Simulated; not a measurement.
**Geometry relaxation, with input and output: Ga3Mo (part 1 of 2)**

Ga3Mo (P6₃/mmc, 8 atoms in the cell), computed with DFT PBE, scalar-relativistic, plane waves, PAW, no spin polarisation.

The structure was made by swapping elements on the sites of another compound; it need not be a known phase. It belongs to a series of runs on one base structure; here: Ni3Sn (D0_19) type (P6_3/mmc, No. 194). Figures and captions count atoms from 1; the log counts them from 0 in places.

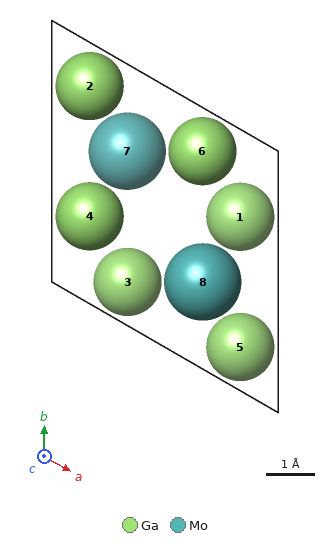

Fig. 1: The structure as given in the input (spheres-only view of the cell of the calculation, along the c axis; atoms are numbered from 1 in the order of the input).

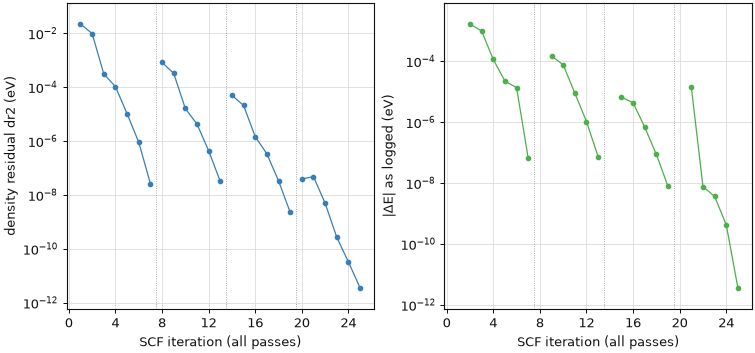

Fig. 2: Convergence of the self-consistent field: density residual dr2 and size of the energy change against the SCF iteration. The dotted lines part the SCF passes of the relaxation: geometry steps, rejected trials and re-solves on a re-selected basis. The passes take 7, 6, 6 and 6 iterations.

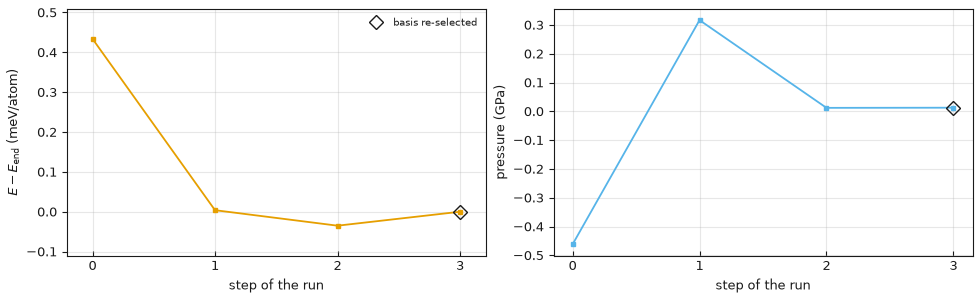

Fig. 3: Progress of the relaxation, step by step (the first geometry is step 0 here and step 1 in the log).

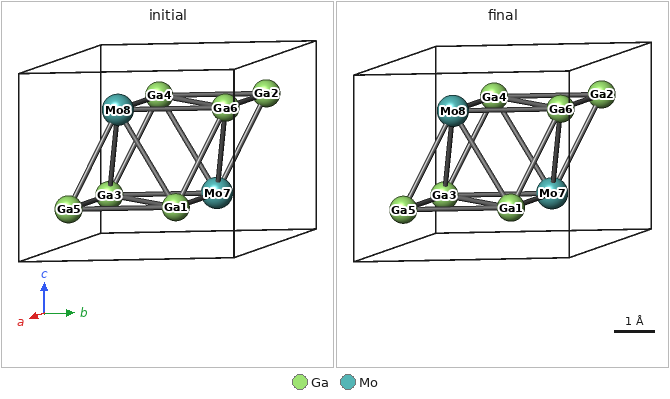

Fig. 4: Before (left) and after (right) the relaxation, at one scale (ball-and-stick view of the cell of the calculation, seen slightly off an axis). The atoms keep their places relative to the cell (all moves are under 0.005 Å). The volume changes by −0.6 %, with a = b 5.489 → 5.495 Å (+0.1 %), c 4.805 → 4.767 Å (−0.8 %). Distances before and after: Ga1–Ga2 2.881 → 2.864 Å, Ga1–Mo8 2.875 → 2.862 Å, Ga1–Ga3 2.734 → 2.743 Å. The space group stays P6_3/mmc (No. 194). Over 2 geometry steps the energy falls by 0.5 meV per atom. The largest force component goes from 0.03 to 0.0028 eV/Å. The pressure goes from −0.46 to 0.01 GPa. A last SCF at the same geometry on a re-selected plane-wave basis shifts the energy by +0.0 meV per atom. (Atoms are counted from 1 in the order of the input.)

The input that produced these results follows, with the program's output.

**Input file**
```yaml
crystal:
  lattice:
    - [5.4890749755, 0.0, 0.0]
    - [-2.7445374877, 4.753678372, 0.0]
    - [0.0, 0.0, 4.8049684636]
  atoms:
    - { symbol: Ga, position: [0.8327071286, 0.6654142572, 0.25] }
    - { symbol: Ga, position: [0.1672928714, 0.8327071286, 0.75] }
    - { symbol: Ga, position: [0.3345857428, 0.1672928714, 0.25] }
    - { symbol: Ga, position: [0.1672928714, 0.3345857428, 0.75] }
    - { symbol: Ga, position: [0.8327071286, 0.1672928714, 0.25] }
    - { symbol: Ga, position: [0.6654142572, 0.8327071286, 0.75] }
    - { symbol: Mo, position: [0.3333333333, 0.6666666667, 0.25] }
    - { symbol: Mo, position: [0.6666666667, 0.3333333333, 0.75] }
basis:
  ecutwfc: 420
kpoints:
  mp_grid: { grid: [6, 6, 4] }
hamiltonian:
  xc: pbe
scf:
  occupations: { method: gaussian, width: 0.1 }
  lower_state_search: "off"
output:
  forces: true
  stress: true
  eigenvalues: true
relax:
  adjacent_minimum: "off"
  f_tol: 0.04
  max_steps: 70
  cell: { stress_tol: 0.4 }
```

Launch command:
```bash
dft run input.yaml --threads 1 --pin off --max-ram 2560MiB --backend cpu --events-out ev --progress --plain --runs-dir out
```

**Log**
```
Engine: dft, x86_64-unknown-linux-gnu
Pseudopotentials: kind: paw
Pseudopotential: Ga, paw, valence charge 13, recommended cutoff 420 eV (normal), Ga.paw
Pseudopotential: Mo, paw, valence charge 14, recommended cutoff 420 eV (normal), Mo.paw
Functional definition: PBE
  parameter kappa = 0.804
  parameter beta = 0.06672455060314922
  exchange = pbe_x(kappa = kappa, mu = beta*pi^2/3)
  correlation = pbe_c(beta = beta)
Crystal: 8 atoms, lattice volume = 125.377 Å³
Basis set: ecut = 420 eV, 2411 PW (Γ), exchange–correlation on 80×80×72 points (8 copies of the dense FFT grid, shifted against one another)
Bands: 64, of which v1, the nominal top of the filled ones, is band 53 counted from 1 (52 counted from 0)
Symmetry: 24 space group operations
Space group: P63/mmc (ITA 194), of the structure as read, at distance tolerance 5.0e-5 Å
k-points: 21 of 144
Non-local potential: Ga, projectors of the file, l = 0: 2, l = 1: 2, l = 2: 3, l = 3: 1
Non-local potential: Mo, projectors of the file, l = 0: 3, l = 1: 2, l = 2: 2, l = 3: 1
PAW form: soft (Blöchl's): semilocal exchange-correlation on the pseudo side does not see the compensation charge
PAW one-centre angular grid: Ga, 590 points (default); XC on 64 Gauss nodes
PAW one-centre angular grid: Mo, 590 points (default); XC on 64 Gauss nodes
Initial density: superposition of atomic densities (neutral atoms: chi_scale 0, normalization atom), corrected by the library's trained network
Initial wavefunctions: pseudopotential atomic-orbital guess
Functional: x = pbe(κ = 0.804, μ = 0.2195149727645171), c = pbe(β = 0.06672455060314922)
SCF iter   1: F=—  HF=-32609.383225 eV  |F-HF|=—  |Δ(HF+E_count)|=         —  Δρ=3.78e-3  dr2=2.26e-2  ethr=1.77e-3  ⟨swp⟩=6.0  Hψ=4438  notcnv=0  defer=2
preconditioner: auto → Kerker (q_TF=auto, 2.653 Å⁻¹)  [metal: Δε(μ)=0.013 eV  Ē_g=13.942 eV  σ=0.100 eV  W_gap=0.07  n_scr=46 (ndim 8)  ℏωp=31.5 eV  f_vac=0.000  D(μ)=6.74/eV (n_scr^D=70)]
SCF iter   2: F=—  HF=-32609.384920 eV  |F-HF|=—  |Δ(HF+E_count)|=   1.70e-3  Δρ=2.35e-3  dr2=9.95e-3  ethr=2.13e-5  ⟨swp⟩=2.0  Hψ=1801  notcnv=0  defer=4
SCF iter   3: F=—  HF=-32609.383928 eV  |F-HF|=—  |Δ(HF+E_count)|=   9.92e-4  Δρ=3.99e-4  dr2=3.16e-4  ethr=9.39e-6  ⟨swp⟩=2.0  Hψ=1542  notcnv=0  defer=4
SCF iter   4: F=—  HF=-32609.383812 eV  |F-HF|=—  |Δ(HF+E_count)|=   1.16e-4  Δρ=3.12e-4  dr2=1.06e-4  ethr=2.98e-7  ⟨swp⟩=2.0  Hψ=2199  notcnv=0  defer=4
SCF iter   5: F=—  HF=-32609.383789 eV  |F-HF|=—  |Δ(HF+E_count)|=   2.26e-5  Δρ=7.56e-5  dr2=1.05e-5  ethr=9.99e-8  ⟨swp⟩=2.0  Hψ=2209  notcnv=0  defer=4
SCF iter   6: F=—  HF=-32609.383776 eV  |F-HF|=—  |Δ(HF+E_count)|=   1.37e-5  Δρ=2.55e-5  dr2=9.17e-7  ethr=9.86e-9  ⟨swp⟩=2.0  Hψ=1567  notcnv=0  defer=4
SCF iter   7: F=-32609.383776 eV  HF=-32609.383776 eV  |F-HF|=8.33e-10  |Δ(HF+E_count)|=   6.63e-8  Δρ=5.16e-6  dr2=2.68e-8  ethr=9.43e-11  ⟨swp⟩=7.1  Hψ=5989  notcnv=0
SCF 1 converged in 7 iterations: F = -32609.383776 eV  dr2 = 2.68e-8
  greatest PAW one-centre occupation: 0.998 electrons in one spin orbital (limit 2), on the Mo atom at site 7 (counted from 0), in its partial waves of l = 0
relax step   1: F+E_penalty+E_count = -32609.38377567 eV  Δ(F+E_penalty+E_count) = +0.000e0 eV  max|allowed force component| = 3.040e-2 eV/Å  Δτ_max = 0.0000 Å  P = -0.462 GPa  Ω = 125.377 Å³  (7 SCF iters, dr2 threshold 1.00e-7 eV, accepted)
Crystal: 8 atoms, lattice volume = 124.391 Å³
Basis set: ecut = 420 eV, 2409 PW (Γ), exchange–correlation on 80×80×72 points (8 copies of the dense FFT grid, shifted against one another)
Initial density: handed on by an earlier stage of this run
Initial wavefunctions: those handed on with the density
iter 1 solved again at ethr=6.25e-7 eV; its pass at ethr=3.10e-3 eV (dr2=6.63e-4 eV) is discarded
SCF iter   1: F=—  HF=-32609.387453 eV  |F-HF|=—  |Δ(HF+E_count)|=         —  Δρ=8.44e-4  dr2=8.43e-4  ethr=6.25e-7  ⟨swp⟩=2.5  Hψ=5812  notcnv=0
preconditioner: auto → Kerker (q_TF=auto, 2.657 Å⁻¹)  [metal: Δε(μ)=0.021 eV  Ē_g=13.956 eV  σ=0.100 eV  W_gap=0.12  n_scr=46 (ndim 8)  ℏωp=31.6 eV  f_vac=0.000  D(μ)=6.56/eV (n_scr^D=70)]
SCF iter   2: F=—  HF=-32609.387304 eV  |F-HF|=—  |Δ(HF+E_count)|=   1.49e-4  Δρ=4.96e-4  dr2=3.32e-4  ethr=6.25e-7  ⟨swp⟩=1.0  Hψ=1344  notcnv=0
SCF iter   3: F=—  HF=-32609.387226 eV  |F-HF|=—  |Δ(HF+E_count)|=   7.78e-5  Δρ=1.12e-4  dr2=1.64e-5  ethr=3.13e-7  ⟨swp⟩=3.0  Hψ=2511  notcnv=0
SCF iter   4: F=—  HF=-32609.387217 eV  |F-HF|=—  |Δ(HF+E_count)|=   9.15e-6  Δρ=5.95e-5  dr2=4.33e-6  ethr=1.55e-8  ⟨swp⟩=2.0  Hψ=2158  notcnv=0
iter 5 did not close the SCF: its close was put off for the readings that it lacked (scf_convergence_deferred on its scf_iter line)
SCF iter   5: F=-32609.387216 eV  HF=-32609.387216 eV  |F-HF|=2.78e-7  |Δ(HF+E_count)|=   1.06e-6  Δρ=1.74e-5  dr2=4.45e-7  ethr=4.08e-9  ⟨swp⟩=2.4  Hψ=2271  notcnv=0
SCF iter   6: F=-32609.387216 eV  HF=-32609.387216 eV  |F-HF|=1.78e-8  |Δ(HF+E_count)|=   7.45e-8  Δρ=3.47e-6  dr2=3.23e-8  ethr=4.20e-10  ⟨swp⟩=2.2  Hψ=4813  notcnv=0
SCF 2 converged in 6 iterations: F = -32609.387216 eV  dr2 = 3.23e-8
relax step   2: F+E_penalty+E_count = -32609.38721569 eV  Δ(F+E_penalty+E_count) = -3.440e-3 eV  max|allowed force component| = 1.279e-2 eV/Å  Δτ_max = 0.0026 Å  P = +0.317 GPa  Ω = 124.391 Å³  energy of the carried Pulay correction = +4.054e-4 eV  (6 SCF iters, dr2 threshold 8.00e-7 eV, accepted)
Crystal: 8 atoms, lattice volume = 124.654 Å³
iter 1 solved again at ethr=3.87e-8 eV; its pass at ethr=3.10e-3 eV (dr2=4.11e-5 eV) is discarded
SCF iter   1: F=—  HF=-32609.387539 eV  |F-HF|=—  |Δ(HF+E_count)|=         —  Δρ=2.14e-4  dr2=5.06e-5  ethr=3.87e-8  ⟨swp⟩=2.3  Hψ=5828  notcnv=0
preconditioner: auto → Kerker (q_TF=auto, 2.656 Å⁻¹)  [metal: Δε(μ)=0.025 eV  Ē_g=13.949 eV  σ=0.100 eV  W_gap=0.14  n_scr=46 (ndim 8)  ℏωp=31.6 eV  f_vac=0.000  D(μ)=6.60/eV (n_scr^D=70)]
SCF iter   2: F=—  HF=-32609.387532 eV  |F-HF|=—  |Δ(HF+E_count)|=   6.75e-6  Δρ=1.23e-4  dr2=2.13e-5  ethr=3.87e-8  ⟨swp⟩=1.0  Hψ=1344  notcnv=0
SCF iter   3: F=—  HF=-32609.387528 eV  |F-HF|=—  |Δ(HF+E_count)|=   4.39e-6  Δρ=2.98e-5  dr2=1.48e-6  ethr=2.01e-8  ⟨swp⟩=3.0  Hψ=2438  notcnv=0
iter 4 did not close the SCF: its close was put off for the readings that it lacked (scf_convergence_deferred on its scf_iter line)
SCF iter   4: F=-32609.387527 eV  HF=-32609.387527 eV  |F-HF|=2.26e-7  |Δ(HF+E_count)|=   6.93e-7  Δρ=1.80e-5  dr2=3.39e-7  ethr=1.39e-9  ⟨swp⟩=2.0  Hψ=2180  notcnv=0
iter 5 did not close the SCF: its close was put off for the readings that it lacked (scf_convergence_deferred on its scf_iter line)
SCF iter   5: F=-32609.387527 eV  HF=-32609.387527 eV  |F-HF|=2.06e-8  |Δ(HF+E_count)|=   8.85e-8  Δρ=4.27e-6  dr2=3.40e-8  ethr=3.20e-10  ⟨swp⟩=2.3  Hψ=2246  notcnv=0
SCF iter   6: F=-32609.387527 eV  HF=-32609.387527 eV  |F-HF|=9.39e-10  |Δ(HF+E_count)|=   7.85e-9  Δρ=1.11e-6  dr2=2.29e-9  ethr=3.21e-11  ⟨swp⟩=1.2  Hψ=3756  notcnv=0
SCF 3 converged in 6 iterations: F = -32609.387527 eV  dr2 = 2.29e-9
relax step   3: F+E_penalty+E_count = -32609.38752729 eV  Δ(F+E_penalty+E_count) = -3.116e-4 eV  max|allowed force component| = 2.762e-3 eV/Å  Δτ_max = 0.0011 Å  P = +0.012 GPa  Ω = 124.654 Å³  energy of the carried Pulay correction = +3.014e-4 eV  (6 SCF iters, dr2 threshold 4.11e-7 eV, accepted)
Basis set: ecut = 420 eV, 2409 PW (Γ), exchange–correlation on 80×80×64 points (8 copies of the dense FFT grid, shifted against one another)
Initial wavefunctions: pseudopotential atomic-orbital guess (no wavefunctions were taken with the density)
iter 1 solved again at ethr=7.52e-9 eV; its pass at ethr=3.10e-3 eV (dr2=7.97e-6 eV) is discarded
```

The PBE cell relaxation behind this (8 atoms in its input) needed 30 s of wall time on one thread of Intel Xeon Platinum 8375C (Ice Lake), with a peak memory of 0.52 GiB. The host was shared with other jobs. The program was a development build.
